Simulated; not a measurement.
# Molecular dynamics, with input and output: CH6Sn (part 1 of 5)

The run: molecular dynamics of CH6Sn. Method and program: RKS LDA/def2-SVP.

It belongs to a series of runs on one base structure; here: dynamics from the highest image of the converged band. Figures and captions count atoms from 1; the log counts them from 0 in places.

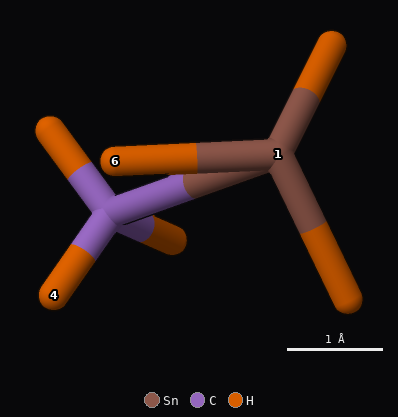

**Figure 1.** The starting structure (stick view, seen at a tilt; atoms are numbered from 1 in the order of the input). Sticks mark near contacts. Bond lengths as drawn: C–H 1.11 Å, C–Sn 2.46 Å and H–Sn 1.72 Å.

Results in brief

| quantity | value |
| --- | --- |
| outcome | finished |
| mean temperature over the second half | 1394 K |
| trajectory | 200 steps, 100 fs |
| ensemble | nve |
| temperature in the input | 300.0 K |
| time step | 0.5 fs |
| potential energy (last step) | −6941.9335 eV |
| mean-field energy (last step) | −6941.9335 eV |
| largest force (length of the vector) (last step) | 2.116 eV/Å |
| hardware | 1 thread of Intel Xeon @ 2.90GHz (Ice Lake), 32 GiB of memory available, shared host |
| wall time | 2.7 min |
| peak memory | 0.12 GiB |

Notes

So short a trajectory is not equilibrated.

Input
```yaml
crystal:
  periodic: [false, false, false]
  atoms:
    - { symbol: Sn, position_ang: [0.34042, 0.02986, -0.475368] }
    - { symbol: C, position_ang: [1.152317, -0.002989, 1.842631] }
    - { symbol: H, position_ang: [0.181124, -0.136693, 2.355781] }
    - { symbol: H, position_ang: [1.823821, -0.857276, 2.051493] }
    - { symbol: H, position_ang: [1.61659, 0.961129, 2.123493] }
    - { symbol: H, position_ang: [1.898895, 0.106583, 0.236472] }
    - { symbol: H, position_ang: [-0.674802, 1.351421, -0.03775] }
    - { symbol: H, position_ang: [-0.479968, -1.452038, -0.158452] }
basis:
  gaussian: { orbitals: def2-SVP }
hamiltonian:
  xc: lda
md:
  timestep: 0.5
  n_steps: 200
  ensemble: nve
  temperature: 300.0
  initial_velocities: maxwell_boltzmann
  seed: 5874
```

Launch command:
```bash
dft run input.yaml --threads 1 --pin off --max-ram 2048MiB --backend cpu --events-out ev --progress --plain --runs-dir out
```

Log
```
Engine: dft, x86_64-unknown-linux-gnu
Functional definition: SPW92
  exchange = slater_x
  correlation = pw_c
797 factors; their error is unknown
mean field evaluation 1: about -6930.8396 eV, gradient 6.2e1 eV
mean field evaluation 2: about -6897.9502 eV, gradient 1.0e2 eV
mean field evaluation 4: about -6940.8037 eV, gradient 1.3e1 eV
mean field evaluation 8: about -6941.7311 eV, gradient 1.1e-1 eV
mean field evaluation 16: about -6941.7172 eV, gradient 4.5e-5 eV
mean field -6941.71720414 eV, -255.1034019874 hartree, gradient 4.5e-5 eV, S^2 0.000000; 0 other end points of the search recorded, 0 dependent functions left out
the calculation of the forces begins
reference -6941.71723706 eV, -255.1034031970 hartree; 17, 17 occupied and 53, 53 virtual orbitals, 797 factors
md step     0: t =     0.00 fs  T =   300.0 K  F+E_penalty+E_count = -6941.71720414 eV  E_kin = 0.232668 eV  conserved = -6941.48453615 eV  (25 SCF iters)
these checks for a lower state are left out or cut short: starts, cluster_reference, orbital_swaps, neighbouring_geometries, increment
797 factors; their error is unknown
mean field -6941.71389505 eV, -255.1032803804 hartree, gradient 1.2e-5 eV, S^2 0.000000; 0 other end points of the search recorded, 0 dependent functions left out
the calculation of the forces begins
reference -6941.71392793 eV, -255.1032815888 hartree; 17, 17 occupied and 53, 53 virtual orbitals, 797 factors
md step     1: t =     0.50 fs  T =   295.8 K  F+E_penalty+E_count = -6941.71389505 eV  E_kin = 0.229382 eV  conserved = -6941.48451256 eV  (27 SCF iters)
[... from here on the SCF iterations and repeated set-up lines of each step are left out, up to the last step ...]
md step     2: t =     1.00 fs  T =   283.5 K  F+E_penalty+E_count = -6941.70432383 eV  E_kin = 0.219889 eV  conserved = -6941.48443520 eV  (27 SCF iters)
md step     3: t =     1.50 fs  T =   264.9 K  F+E_penalty+E_count = -6941.68973847 eV  E_kin = 0.205416 eV  conserved = -6941.48432295 eV  (27 SCF iters)
md step     4: t =     2.00 fs  T =   242.1 K  F+E_penalty+E_count = -6941.67194004 eV  E_kin = 0.187739 eV  conserved = -6941.48420094 eV  (27 SCF iters)
md step     5: t =     2.50 fs  T =   217.6 K  F+E_penalty+E_count = -6941.65288683 eV  E_kin = 0.168794 eV  conserved = -6941.48409311 eV  (27 SCF iters)
md step     6: t =     3.00 fs  T =   193.8 K  F+E_penalty+E_count = -6941.63431580 eV  E_kin = 0.150300 eV  conserved = -6941.48401581 eV  (27 SCF iters)
md step     7: t =     3.50 fs  T =   172.1 K  F+E_penalty+E_count = -6941.61748259 eV  E_kin = 0.133508 eV  conserved = -6941.48397444 eV  (27 SCF iters)
md step     8: t =     4.00 fs  T =   153.6 K  F+E_penalty+E_count = -6941.60307339 eV  E_kin = 0.119110 eV  conserved = -6941.48396388 eV  (27 SCF iters)
md step     9: t =     4.50 fs  T =   138.4 K  F+E_penalty+E_count = -6941.59128121 eV  E_kin = 0.107309 eV  conserved = -6941.48397248 eV  (28 SCF iters)
md step    10: t =     5.00 fs  T =   126.4 K  F+E_penalty+E_count = -6941.58198902 eV  E_kin = 0.098002 eV  conserved = -6941.48398670 eV  (28 SCF iters)
md step    11: t =     5.50 fs  T =   117.3 K  F+E_penalty+E_count = -6941.57498390 eV  E_kin = 0.090988 eV  conserved = -6941.48399541 eV  (28 SCF iters)
md step    12: t =     6.00 fs  T =   111.1 K  F+E_penalty+E_count = -6941.57013224 eV  E_kin = 0.086139 eV  conserved = -6941.48399327 eV  (28 SCF iters)
md step    13: t =     6.50 fs  T =   107.6 K  F+E_penalty+E_count = -6941.56746459 eV  E_kin = 0.083483 eV  conserved = -6941.48398200 eV  (28 SCF iters)
md step    14: t =     7.00 fs  T =   107.2 K  F+E_penalty+E_count = -6941.56714656 eV  E_kin = 0.083177 eV  conserved = -6941.48397006 eV  (28 SCF iters)
md step    15: t =     7.50 fs  T =   110.1 K  F+E_penalty+E_count = -6941.56934442 eV  E_kin = 0.085375 eV  conserved = -6941.48396977 eV  (28 SCF iters)
md step    16: t =     8.00 fs  T =   116.1 K  F+E_penalty+E_count = -6941.57403302 eV  E_kin = 0.090041 eV  conserved = -6941.48399216 eV  (28 SCF iters)
md step    17: t =     8.50 fs  T =   124.8 K  F+E_penalty+E_count = -6941.58082711 eV  E_kin = 0.096786 eV  conserved = -6941.48404142 eV  (28 SCF iters)
md step    18: t =     9.00 fs  T =   135.1 K  F+E_penalty+E_count = -6941.58892116 eV  E_kin = 0.104810 eV  conserved = -6941.48411159 eV  (27 SCF iters)
md step    19: t =     9.50 fs  T =   145.7 K  F+E_penalty+E_count = -6941.59718666 eV  E_kin = 0.112999 eV  conserved = -6941.48418749 eV  (28 SCF iters)
md step    20: t =    10.00 fs  T =   154.9 K  F+E_penalty+E_count = -6941.60441088 eV  E_kin = 0.120161 eV  conserved = -6941.48424982 eV  (28 SCF iters)
md step    21: t =    10.50 fs  T =   161.6 K  F+E_penalty+E_count = -6941.60959846 eV  E_kin = 0.125316 eV  conserved = -6941.48428203 eV  (28 SCF iters)
md step    22: t =    11.00 fs  T =   165.0 K  F+E_penalty+E_count = -6941.61222957 eV  E_kin = 0.127953 eV  conserved = -6941.48427620 eV  (27 SCF iters)
md step    23: t =    11.50 fs  T =   165.2 K  F+E_penalty+E_count = -6941.61238343 eV  E_kin = 0.128147 eV  conserved = -6941.48423599 eV  (27 SCF iters)
md step    24: t =    12.00 fs  T =   163.1 K  F+E_penalty+E_count = -6941.61068258 eV  E_kin = 0.126508 eV  conserved = -6941.48417498 eV  (27 SCF iters)
md step    25: t =    12.50 fs  T =   159.8 K  F+E_penalty+E_count = -6941.60807641 eV  E_kin = 0.123963 eV  conserved = -6941.48411309 eV  (27 SCF iters)
md step    26: t =    13.00 fs  T =   156.6 K  F+E_penalty+E_count = -6941.60553219 eV  E_kin = 0.121463 eV  conserved = -6941.48406918 eV  (27 SCF iters)
md step    27: t =    13.50 fs  T =   154.3 K  F+E_penalty+E_count = -6941.60374069 eV  E_kin = 0.119686 eV  conserved = -6941.48405463 eV  (27 SCF iters)
md step    28: t =    14.00 fs  T =   153.3 K  F+E_penalty+E_count = -6941.60293748 eV  E_kin = 0.118868 eV  conserved = -6941.48406958 eV  (27 SCF iters)
md step    29: t =    14.50 fs  T =   153.2 K  F+E_penalty+E_count = -6941.60289872 eV  E_kin = 0.118795 eV  conserved = -6941.48410347 eV  (27 SCF iters)
md step    30: t =    15.00 fs  T =   153.4 K  F+E_penalty+E_count = -6941.60310364 eV  E_kin = 0.118964 eV  conserved = -6941.48413953 eV  (27 SCF iters)
md step    31: t =    15.50 fs  T =   153.2 K  F+E_penalty+E_count = -6941.60299639 eV  E_kin = 0.118836 eV  conserved = -6941.48416076 eV  (27 SCF iters)
md step    32: t =    16.00 fs  T =   152.3 K  F+E_penalty+E_count = -6941.60225389 eV  E_kin = 0.118099 eV  conserved = -6941.48415534 eV  (27 SCF iters)
md step    33: t =    16.50 fs  T =   150.7 K  F+E_penalty+E_count = -6941.60097447 eV  E_kin = 0.116855 eV  conserved = -6941.48411980 eV  (27 SCF iters)
md step    34: t =    17.00 fs  T =   149.1 K  F+E_penalty+E_count = -6941.59973396 eV  E_kin = 0.115674 eV  conserved = -6941.48406004 eV  (27 SCF iters)
md step    35: t =    17.50 fs  T =   148.9 K  F+E_penalty+E_count = -6941.59949346 eV  E_kin = 0.115504 eV  conserved = -6941.48398969 eV  (27 SCF iters)
md step    36: t =    18.00 fs  T =   151.4 K  F+E_penalty+E_count = -6941.60138394 eV  E_kin = 0.117458 eV  conserved = -6941.48392619 eV  (27 SCF iters)
md step    37: t =    18.50 fs  T =   158.0 K  F+E_penalty+E_count = -6941.60643265 eV  E_kin = 0.122548 eV  conserved = -6941.48388469 eV  (27 SCF iters)
md step    38: t =    19.00 fs  T =   169.5 K  F+E_penalty+E_count = -6941.61532584 eV  E_kin = 0.131454 eV  conserved = -6941.48387207 eV  (27 SCF iters)
md step    39: t =    19.50 fs  T =   186.2 K  F+E_penalty+E_count = -6941.62830058 eV  E_kin = 0.144417 eV  conserved = -6941.48388397 eV  (27 SCF iters)
md step    40: t =    20.00 fs  T =   208.0 K  F+E_penalty+E_count = -6941.64521137 eV  E_kin = 0.161305 eV  conserved = -6941.48390646 eV  (27 SCF iters)
md step    41: t =    20.50 fs  T =   234.4 K  F+E_penalty+E_count = -6941.66574333 eV  E_kin = 0.181821 eV  conserved = -6941.48392255 eV  (27 SCF iters)
md step    42: t =    21.00 fs  T =   265.3 K  F+E_penalty+E_count = -6941.68967360 eV  E_kin = 0.205754 eV  conserved = -6941.48392010 eV  (27 SCF iters)
md step    43: t =    21.50 fs  T =   300.6 K  F+E_penalty+E_count = -6941.71706057 eV  E_kin = 0.233163 eV  conserved = -6941.48389711 eV  (27 SCF iters)
md step    44: t =    22.00 fs  T =   340.9 K  F+E_penalty+E_count = -6941.74827603 eV  E_kin = 0.264413 eV  conserved = -6941.48386315 eV  (27 SCF iters)
md step    45: t =    22.50 fs  T =   386.9 K  F+E_penalty+E_count = -6941.78386364 eV  E_kin = 0.300029 eV  conserved = -6941.48383490 eV  (27 SCF iters)
md step    46: t =    23.00 fs  T =   439.0 K  F+E_penalty+E_count = -6941.82428575 eV  E_kin = 0.340456 eV  conserved = -6941.48382931 eV  (27 SCF iters)
md step    47: t =    23.50 fs  T =   497.5 K  F+E_penalty+E_count = -6941.86966533 eV  E_kin = 0.385809 eV  conserved = -6941.48385634 eV  (27 SCF iters)
md step    48: t =    24.00 fs  T =   561.8 K  F+E_penalty+E_count = -6941.91963373 eV  E_kin = 0.435719 eV  conserved = -6941.48391463 eV  (27 SCF iters)
md step    49: t =    24.50 fs  T =   631.0 K  F+E_penalty+E_count = -6941.97335144 eV  E_kin = 0.489360 eV  conserved = -6941.48399166 eV  (27 SCF iters)
md step    50: t =    25.00 fs  T =   703.5 K  F+E_penalty+E_count = -6942.02969917 eV  E_kin = 0.545630 eV  conserved = -6941.48406870 eV  (27 SCF iters)
md step    51: t =    25.50 fs  T =   778.1 K  F+E_penalty+E_count = -6942.08756980 eV  E_kin = 0.603443 eV  conserved = -6941.48412685 eV  (27 SCF iters)
md step    52: t =    26.00 fs  T =   853.6 K  F+E_penalty+E_count = -6942.14616376 eV  E_kin = 0.662011 eV  conserved = -6941.48415291 eV  (27 SCF iters)
md step    53: t =    26.50 fs  T =   929.7 K  F+E_penalty+E_count = -6942.20519851 eV  E_kin = 0.721056 eV  conserved = -6941.48414267 eV  (27 SCF iters)
md step    54: t =    27.00 fs  T =  1006.9 K  F+E_penalty+E_count = -6942.26497852 eV  E_kin = 0.780876 eV  conserved = -6941.48410204 eV  (27 SCF iters)
md step    55: t =    27.50 fs  T =  1086.0 K  F+E_penalty+E_count = -6942.32630885 eV  E_kin = 0.842263 eV  conserved = -6941.48404565 eV  (27 SCF iters)
md step    56: t =    28.00 fs  T =  1168.5 K  F+E_penalty+E_count = -6942.39027316 eV  E_kin = 0.906280 eV  conserved = -6941.48399317 eV  (27 SCF iters)
md step    57: t =    28.50 fs  T =  1255.8 K  F+E_penalty+E_count = -6942.45792918 eV  E_kin = 0.973964 eV  conserved = -6941.48396508 eV  (27 SCF iters)
md step    58: t =    29.00 fs  T =  1348.7 K  F+E_penalty+E_count = -6942.52998568 eV  E_kin = 1.046006 eV  conserved = -6941.48397954 eV  (26 SCF iters)
md step    59: t =    29.50 fs  T =  1447.3 K  F+E_penalty+E_count = -6942.60652134 eV  E_kin = 1.122474 eV  conserved = -6941.48404725 eV  (27 SCF iters)
md step    60: t =    30.00 fs  T =  1550.7 K  F+E_penalty+E_count = -6942.68682418 eV  E_kin = 1.202658 eV  conserved = -6941.48416597 eV  (27 SCF iters)
md step    61: t =    30.50 fs  T =  1657.0 K  F+E_penalty+E_count = -6942.76941866 eV  E_kin = 1.285096 eV  conserved = -6941.48432275 eV  (26 SCF iters)
md step    62: t =    31.00 fs  T =  1763.6 K  F+E_penalty+E_count = -6942.85226350 eV  E_kin = 1.367766 eV  conserved = -6941.48449729 eV  (26 SCF iters)
md step    63: t =    31.50 fs  T =  1867.6 K  F+E_penalty+E_count = -6942.93307074 eV  E_kin = 1.448406 eV  conserved = -6941.48466432 eV  (26 SCF iters)
md step    64: t =    32.00 fs  T =  1966.2 K  F+E_penalty+E_count = -6943.00967824 eV  E_kin = 1.524874 eV  conserved = -6941.48480436 eV  (27 SCF iters)
md step    65: t =    32.50 fs  T =  2057.1 K  F+E_penalty+E_count = -6943.08034038 eV  E_kin = 1.595432 eV  conserved = -6941.48490880 eV  (27 SCF iters)
md step    66: t =    33.00 fs  T =  2138.9 K  F+E_penalty+E_count = -6943.14385236 eV  E_kin = 1.658872 eV  conserved = -6941.48498023 eV  (27 SCF iters)
md step    67: t =    33.50 fs  T =  2210.6 K  F+E_penalty+E_count = -6943.19949194 eV  E_kin = 1.714460 eV  conserved = -6941.48503208 eV  (27 SCF iters)
md step    68: t =    34.00 fs  T =  2271.6 K  F+E_penalty+E_count = -6943.24680700 eV  E_kin = 1.761726 eV  conserved = -6941.48508060 eV  (27 SCF iters)
md step    69: t =    34.50 fs  T =  2321.2 K  F+E_penalty+E_count = -6943.28535268 eV  E_kin = 1.800214 eV  conserved = -6941.48513887 eV  (27 SCF iters)
md step    70: t =    35.00 fs  T =  2358.7 K  F+E_penalty+E_count = -6943.31449345 eV  E_kin = 1.829285 eV  conserved = -6941.48520835 eV  (26 SCF iters)
md step    71: t =    35.50 fs  T =  2382.9 K  F+E_penalty+E_count = -6943.33337693 eV  E_kin = 1.848098 eV  conserved = -6941.48527926 eV  (27 SCF iters)
md step    72: t =    36.00 fs  T =  2392.8 K  F+E_penalty+E_count = -6943.34108734 eV  E_kin = 1.855753 eV  conserved = -6941.48533441 eV  (27 SCF iters)
md step    73: t =    36.50 fs  T =  2387.4 K  F+E_penalty+E_count = -6943.33691624 eV  E_kin = 1.851561 eV  conserved = -6941.48535549 eV  (27 SCF iters)
md step    74: t =    37.00 fs  T =  2366.4 K  F+E_penalty+E_count = -6943.32065034 eV  E_kin = 1.835320 eV  conserved = -6941.48533023 eV  (27 SCF iters)
md step    75: t =    37.50 fs  T =  2330.6 K  F+E_penalty+E_count = -6943.29276792 eV  E_kin = 1.807511 eV  conserved = -6941.48525707 eV  (26 SCF iters)
md step    76: t =    38.00 fs  T =  2281.4 K  F+E_penalty+E_count = -6943.25447577 eV  E_kin = 1.769332 eV  conserved = -6941.48514384 eV  (27 SCF iters)
md step    77: t =    38.50 fs  T =  2221.1 K  F+E_penalty+E_count = -6943.20758964 eV  E_kin = 1.722582 eV  conserved = -6941.48500750 eV  (27 SCF iters)
md step    78: t =    39.00 fs  T =  2152.5 K  F+E_penalty+E_count = -6943.15427414 eV  E_kin = 1.669403 eV  conserved = -6941.48487069 eV  (27 SCF iters)
md step    79: t =    39.50 fs  T =  2078.4 K  F+E_penalty+E_count = -6943.09669189 eV  E_kin = 1.611936 eV  conserved = -6941.48475588 eV  (27 SCF iters)
md step    80: t =    40.00 fs  T =  2001.1 K  F+E_penalty+E_count = -6943.03664653 eV  E_kin = 1.551964 eV  conserved = -6941.48468238 eV  (27 SCF iters)
md step    81: t =    40.50 fs  T =  1922.0 K  F+E_penalty+E_count = -6942.97529006 eV  E_kin = 1.490631 eV  conserved = -6941.48465889 eV  (27 SCF iters)
md step    82: t =    41.00 fs  T =  1841.7 K  F+E_penalty+E_count = -6942.91299131 eV  E_kin = 1.428312 eV  conserved = -6941.48467945 eV  (27 SCF iters)
md step    83: t =    41.50 fs  T =  1759.6 K  F+E_penalty+E_count = -6942.84943176 eV  E_kin = 1.364707 eV  conserved = -6941.48472451 eV  (27 SCF iters)
md step    84: t =    42.00 fs  T =  1675.1 K  F+E_penalty+E_count = -6942.78391196 eV  E_kin = 1.299145 eV  conserved = -6941.48476671 eV  (27 SCF iters)
md step    85: t =    42.50 fs  T =  1587.2 K  F+E_penalty+E_count = -6942.71577974 eV  E_kin = 1.231001 eV  conserved = -6941.48477891 eV  (27 SCF iters)
md step    86: t =    43.00 fs  T =  1495.8 K  F+E_penalty+E_count = -6942.64484626 eV  E_kin = 1.160101 eV  conserved = -6941.48474535 eV  (27 SCF iters)
md step    87: t =    43.50 fs  T =  1401.5 K  F+E_penalty+E_count = -6942.57163232 eV  E_kin = 1.086965 eV  conserved = -6941.48466721 eV  (27 SCF iters)
md step    88: t =    44.00 fs  T =  1305.9 K  F+E_penalty+E_count = -6942.49734634 eV  E_kin = 1.012783 eV  conserved = -6941.48456295 eV  (27 SCF iters)
md step    89: t =    44.50 fs  T =  1210.9 K  F+E_penalty+E_count = -6942.42359697 eV  E_kin = 0.939136 eV  conserved = -6941.48446093 eV  (27 SCF iters)
md step    90: t =    45.00 fs  T =  1118.6 K  F+E_penalty+E_count = -6942.35195757 eV  E_kin = 0.867570 eV  conserved = -6941.48438711 eV  (27 SCF iters)
md step    91: t =    45.50 fs  T =  1030.5 K  F+E_penalty+E_count = -6942.28357281 eV  E_kin = 0.799221 eV  conserved = -6941.48435223 eV  (27 SCF iters)
md step    92: t =    46.00 fs  T =   947.2 K  F+E_penalty+E_count = -6942.21899578 eV  E_kin = 0.734649 eV  conserved = -6941.48434671 eV  (27 SCF iters)
md step    93: t =    46.50 fs  T =   869.0 K  F+E_penalty+E_count = -6942.15833636 eV  E_kin = 0.673991 eV  conserved = -6941.48434560 eV  (27 SCF iters)
md step    94: t =    47.00 fs  T =   796.0 K  F+E_penalty+E_count = -6942.10164916 eV  E_kin = 0.617329 eV  conserved = -6941.48431987 eV  (27 SCF iters)
md step    95: t =    47.50 fs  T =   728.7 K  F+E_penalty+E_count = -6942.04938704 eV  E_kin = 0.565139 eV  conserved = -6941.48424777 eV  (27 SCF iters)
md step    96: t =    48.00 fs  T =   668.7 K  F+E_penalty+E_count = -6942.00273831 eV  E_kin = 0.518616 eV  conserved = -6941.48412244 eV  (27 SCF iters)
md step    97: t =    48.50 fs  T =   618.6 K  F+E_penalty+E_count = -6941.96373083 eV  E_kin = 0.479777 eV  conserved = -6941.48395371 eV  (27 SCF iters)
md step    98: t =    49.00 fs  T =   581.9 K  F+E_penalty+E_count = -6941.93507603 eV  E_kin = 0.451311 eV  conserved = -6941.48376462 eV  (27 SCF iters)
md step    99: t =    49.50 fs  T =   562.5 K  F+E_penalty+E_count = -6941.91980049 eV  E_kin = 0.436214 eV  conserved = -6941.48358635 eV  (27 SCF iters)
md step   100: t =    50.00 fs  T =   563.8 K  F+E_penalty+E_count = -6941.92074822 eV  E_kin = 0.437296 eV  conserved = -6941.48345210 eV  (27 SCF iters)
md step   101: t =    50.50 fs  T =   588.8 K  F+E_penalty+E_count = -6941.94005141 eV  E_kin = 0.456660 eV  conserved = -6941.48339103 eV  (27 SCF iters)
md step   102: t =    51.00 fs  T =   638.6 K  F+E_penalty+E_count = -6941.97866774 eV  E_kin = 0.495245 eV  conserved = -6941.48342270 eV  (27 SCF iters)
md step   103: t =    51.50 fs  T =   712.4 K  F+E_penalty+E_count = -6942.03607720 eV  E_kin = 0.552525 eV  conserved = -6941.48355197 eV  (27 SCF iters)
md step   104: t =    52.00 fs  T =   807.7 K  F+E_penalty+E_count = -6942.11021275 eV  E_kin = 0.626446 eV  conserved = -6941.48376679 eV  (27 SCF iters)
md step   105: t =    52.50 fs  T =   920.1 K  F+E_penalty+E_count = -6942.19765809 eV  E_kin = 0.713618 eV  conserved = -6941.48404021 eV  (27 SCF iters)
md step   106: t =    53.00 fs  T =  1044.1 K  F+E_penalty+E_count = -6942.29408306 eV  E_kin = 0.809749 eV  conserved = -6941.48433433 eV  (27 SCF iters)
md step   107: t =    53.50 fs  T =  1173.6 K  F+E_penalty+E_count = -6942.39483219 eV  E_kin = 0.910221 eV  conserved = -6941.48461095 eV  (26 SCF iters)
md step   108: t =    54.00 fs  T =  1303.2 K  F+E_penalty+E_count = -6942.49552196 eV  E_kin = 1.010681 eV  conserved = -6941.48484091 eV  (26 SCF iters)
md step   109: t =    54.50 fs  T =  1428.0 K  F+E_penalty+E_count = -6942.59249774 eV  E_kin = 1.107487 eV  conserved = -6941.48501073 eV  (26 SCF iters)
md step   110: t =    55.00 fs  T =  1544.6 K  F+E_penalty+E_count = -6942.68303978 eV  E_kin = 1.197914 eV  conserved = -6941.48512567 eV  (27 SCF iters)
md step   111: t =    55.50 fs  T =  1650.5 K  F+E_penalty+E_count = -6942.76528934 eV  E_kin = 1.280086 eV  conserved = -6941.48520318 eV  (27 SCF iters)
```
